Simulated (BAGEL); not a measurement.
# CH5AlCl− (SMILES [AlH3-][CH2]Cl): HF/STO-3G (density fitting with qzvpp-jkfit)

Aim: the vertical singlet–triplet gap of CH5AlCl− at HF/STO-3G (density fitting with qzvpp-jkfit), from 2 runs. 

The results are computed with BAGEL 1.2.2.

## 1. The system as given

CH5AlCl−: 8 atoms, total charge -1, spin state singlet. As SMILES, `[AlH3-][CH2]Cl`. The shape comes from GFN2-xTB, which is rough for such elements, and wasn't checked as a minimum.

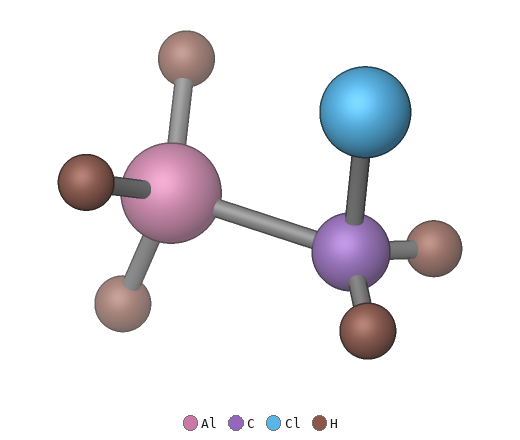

The structure, seen from a chosen angle (aluminium pink, carbon purple, chlorine blue, hydrogen brown).

## 2. A single-point energy at HF/STO-3G (density fitting with qzvpp-jkfit)

The input, hf.json:

```json
{ "bagel": [

{
  "title": "molecule",
  "basis": "sto-3g",
  "df_basis": "qzvpp-jkfit",
  "angstrom": true,
  "geometry": [
    { "atom": "Al", "xyz": [    0.529040,   -0.743220,   -0.468830 ] },
    { "atom": "C", "xyz": [   -0.552420,    0.890100,    0.205470 ] },
    { "atom": "Cl", "xyz": [   -0.533410,    0.194120,    1.856290 ] },
    { "atom": "H", "xyz": [   -0.360650,   -2.052420,   -0.197210 ] },
    { "atom": "H", "xyz": [    0.735250,   -0.451850,   -2.037860 ] },
    { "atom": "H", "xyz": [    1.917270,   -0.772390,    0.337780 ] },
    { "atom": "H", "xyz": [   -0.118540,    1.892390,    0.322350 ] },
    { "atom": "H", "xyz": [   -1.616540,    1.043260,   -0.017970 ] }
  ]
},
{
  "title": "hf",
  "charge": -1
},
{
  "title": "print",
  "file": "orbitals.molden",
  "orbitals": true
}

]}
```

On the command line:

```console
$ BAGEL_NUM_THREADS=1 BAGEL hf.json > hf.out
```

Log:

```text
* using 1 threads per process

  ===============================================================
  ===============================================================

  *** Geometry ***

  { "atom" : "Al", "xyz" : [      0.999741,     -1.404482,     -0.885960 ] },
  { "atom" : "C", "xyz" : [     -1.043923,      1.682045,      0.388282 ] },
  { "atom" : "Cl", "xyz" : [     -1.007999,      0.366834,      3.507880 ] },
  { "atom" : "H", "xyz" : [     -0.681530,     -3.878512,     -0.372673 ] },
  { "atom" : "H", "xyz" : [      1.389421,     -0.853873,     -3.850997 ] },
  { "atom" : "H", "xyz" : [      3.623115,     -1.459606,      0.638312 ] },
  { "atom" : "H", "xyz" : [     -0.224008,      3.576099,      0.609153 ] },
  { "atom" : "H", "xyz" : [     -3.054818,      1.971476,     -0.033958 ] },

  Number of auxiliary basis functions:      421

  Since a DF basis is specified, we compute 2- and 3-index integrals:
    o Being stored without compression. Storage requirement is 0.003 GB

  Number of basis functions:       28
  Number of electrons      :       41

    * METHOD: MOLECULE                             0.12

  *** RHF ***

  === Nuclear Repulsion ===
   137.3152198111

      * DIIS with orbital gradients will be used.

  === RHF iteration (sto-3g) ===
      0       -733.73428819          0.00965834           0.01
      1       -733.77013194          0.00273813           0.01
      2       -733.77271801          0.00070965           0.01
      3       -733.77294723          0.00010815           0.01
      4       -733.77295481          0.00003771           0.01
      5       -733.77295590          0.00000787           0.01
      6       -733.77295594          0.00000170           0.01
      7       -733.77295595          0.00000022           0.01
      8       -733.77295595          0.00000003           0.01
      9       -733.77295595          0.00000001           0.01
    * SCF iteration converged.

    * Permanent dipole moment:
           (    0.773812,    -1.032198,    -0.829892) a.u.

    * METHOD: HF                                   0.21

    * METHOD: PRINT                                0.00

  ===============================================================
```

Run time: 0.44 s. Hardware: 1 thread of Arm Neoverse V1, shared host.

## 3. The triplet, same level

The input, calc.json:

```json
{ "bagel" : [

{
  "title" : "molecule",
  "basis" : "sto-3g",
  "df_basis" : "qzvpp-jkfit",
  "angstrom" : "true",
  "geometry" : [
    { "atom" : "Al", "xyz" : [       0.529040,      -0.743220,      -0.468830 ] },
    { "atom" : "C", "xyz" : [      -0.552420,       0.890100,       0.205470 ] },
    { "atom" : "Cl", "xyz" : [      -0.533410,       0.194120,       1.856290 ] },
    { "atom" : "H", "xyz" : [      -0.360650,      -2.052420,      -0.197210 ] },
    { "atom" : "H", "xyz" : [       0.735250,      -0.451850,      -2.037860 ] },
    { "atom" : "H", "xyz" : [       1.917270,      -0.772390,       0.337780 ] },
    { "atom" : "H", "xyz" : [      -0.118540,       1.892390,       0.322350 ] },
    { "atom" : "H", "xyz" : [      -1.616540,       1.043260,      -0.017970 ] }
  ]
},

{
  "title" : "uhf",
  "charge" : -1,
  "nopen" : 2
},

{
  "title" : "print",
  "file" : "orbitals.molden",
  "orbitals" : "true"
}

]}
```

On the command line:

```console
$ BAGEL_NUM_THREADS=1 BAGEL calc.json > calc.out
```

Log:

```text
* using 1 threads per process

  ===============================================================
  ===============================================================

  *** Geometry ***

  { "atom" : "Al", "xyz" : [      0.999741,     -1.404482,     -0.885960 ] },
  { "atom" : "C", "xyz" : [     -1.043923,      1.682045,      0.388282 ] },
  { "atom" : "Cl", "xyz" : [     -1.007999,      0.366834,      3.507880 ] },
  { "atom" : "H", "xyz" : [     -0.681530,     -3.878512,     -0.372673 ] },
  { "atom" : "H", "xyz" : [      1.389421,     -0.853873,     -3.850997 ] },
  { "atom" : "H", "xyz" : [      3.623115,     -1.459606,      0.638312 ] },
  { "atom" : "H", "xyz" : [     -0.224008,      3.576099,      0.609153 ] },
  { "atom" : "H", "xyz" : [     -3.054818,      1.971476,     -0.033958 ] },

  Number of auxiliary basis functions:      421

  Since a DF basis is specified, we compute 2- and 3-index integrals:
    o Being stored without compression. Storage requirement is 0.003 GB

  Number of basis functions:       28
  Number of electrons      :       41

    * METHOD: MOLECULE                             0.13

  *** Open-shell HF ***

  === Nuclear Repulsion ===
   137.3152198111

      * DIIS with orbital gradients will be used.

  === UHF iteration (sto-3g) ===
      0       -733.45316988          0.01914924           0.03
      1       -733.50333637          0.00574585           0.03
      2       -733.50983455          0.00259059           0.03
      3       -733.51204710          0.00094023           0.03
      4       -733.51251340          0.00040477           0.03
      5       -733.51262726          0.00010737           0.03
      6       -733.51263506          0.00003116           0.03
      7       -733.51263562          0.00001501           0.03
      8       -733.51263580          0.00000445           0.03
      9       -733.51263582          0.00000157           0.03
     10       -733.51263582          0.00000057           0.03
     11       -733.51263582          0.00000030           0.03
     12       -733.51263582          0.00000010           0.03
     13       -733.51263582          0.00000005           0.03
     14       -733.51263582          0.00000003           0.03
     15       -733.51263582          0.00000001           0.03
    * SCF iteration converged.

    * S^2 (UHF) is 2.0206

    * Permanent dipole moment:
           (    0.353358,    -0.649557,     0.061623) a.u.

    * METHOD: UHF                                  0.48

    * METHOD: PRINT                                0.00

  ===============================================================
```

It took 0.74 s on 1 thread of Arm Neoverse V1, shared host.

## 4. Summary of results

At HF/STO-3G (density fitting with qzvpp-jkfit):

```
                                                      quantity          value
                                         singlet: total energy  -733.77296 Eh
                                          singlet: HOMO energy       -1.61 eV
                                          singlet: LUMO energy       17.23 eV
singlet: HOMO–LUMO gap (to an unbound level, set by the basis)       18.84 eV
                                         triplet: total energy  -733.51264 Eh
                                                 triplet: ⟨S²⟩          2.021
              vertical energy of the triplet above the singlet       7.084 eV
```

At this shape the triplet lies 7.08 eV (163 kcal/mol) above the singlet. For an anion a state so high probably lies above electron detachment. In a minimal basis such a difference can be off by several eV, whatever the method.
